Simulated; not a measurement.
BH$_{2}$O···H$_{2}$O (doublet)

```xyz
7

B     0.3000   -0.0224   -0.4744
H     0.0900   -0.2379    1.9044
H     0.9269    0.1638   -1.4761
O    -0.9997   -0.2520   -0.4704
H    -1.4137   -0.3910    0.3722
O    -0.7551   -0.4010    2.3528
H    -0.5842   -0.5074    3.2721
```

Not at a stationary point (largest force 1.3 eV/Å).

The calculation used UHF/def2-SVPD.

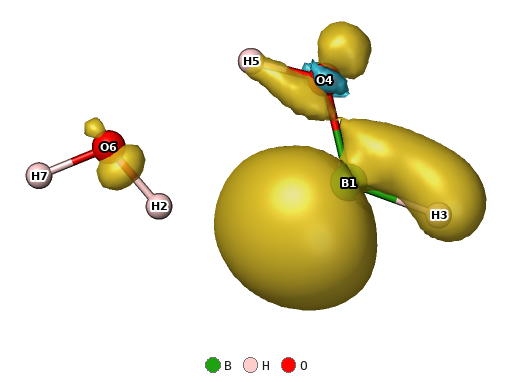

Figure 1. Isosurfaces of the spin density (α minus β) at +0.03 (yellow) and −0.03 e/Å³ (cyan), seen across its widest extent.

### Describe the spin distribution.

The unpaired spin (1 electron) lies mostly on B1 (about 0.8) and H3 (about 0.1), in electrons by Hirshfeld's partition.

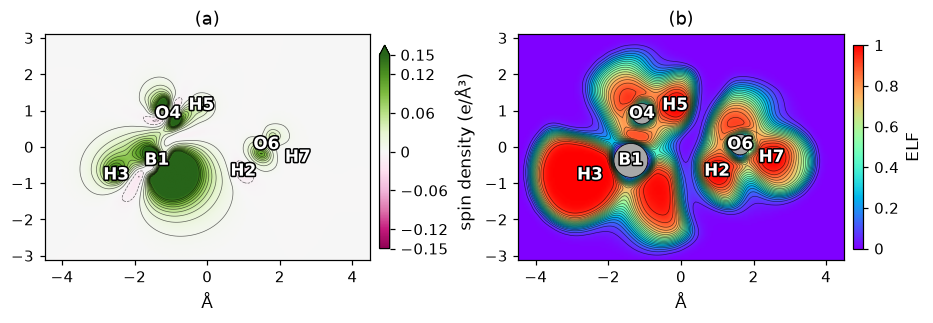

Figure 2. (a) spin density; (b) electron localisation function on the molecular plane. Grey discs cover the atomic cores in the ELF map.

### Read the bonding off the picture.

- The section cuts through B, H and O sites.
- B1···H2 (2.40 Å): the ELF dips to about 0.05 between them.
- B–O (1.32 Å): the ELF peaks at about 0.90 between the atoms; a polar covalent bond.
- O–H (0.94 Å): the ELF climbs to about 1 towards the hydrogen, as it does in any bond to H: a covalent bond by its length.
- B–H (1.20 Å): the ELF climbs to about 1 towards the hydrogen: an ordinary covalent bond to hydrogen.
- The ELF also peaks beside B1, O6 and O4, away from the bonds: non-bonding electrons, paired or unpaired.

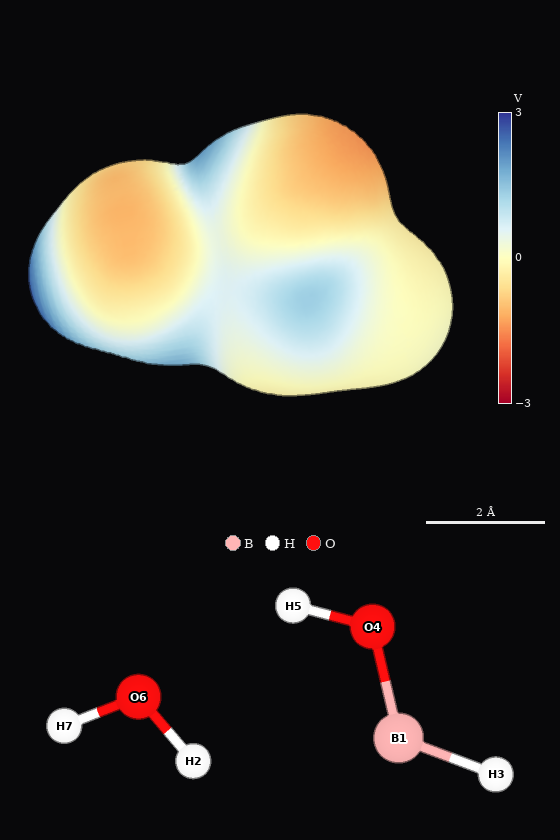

Figure 3. The electrostatic potential painted on the density surface at 0.002 e/bohr³, seen across its widest extent; red is negative and blue positive. The bare structure is drawn below in the same view.

### Where is the surface potential most negative and most positive?

The most negative region (about −1.4 V) lies over O4, the most positive (about +2.8 V) over H7. O4 is a likely acceptor of a hydrogen bond.

Run time: the run behind this (7 atoms in its input) took 12 s on 2 threads of Arm Neoverse V2, with a peak memory of 0.16 GiB. Launch command: `dft run input.yaml --threads 2 --pin off --max-ram 3072MiB --backend cpu --events-out ev --progress --plain --runs-dir out`. The host was shared, and the program was a development build.
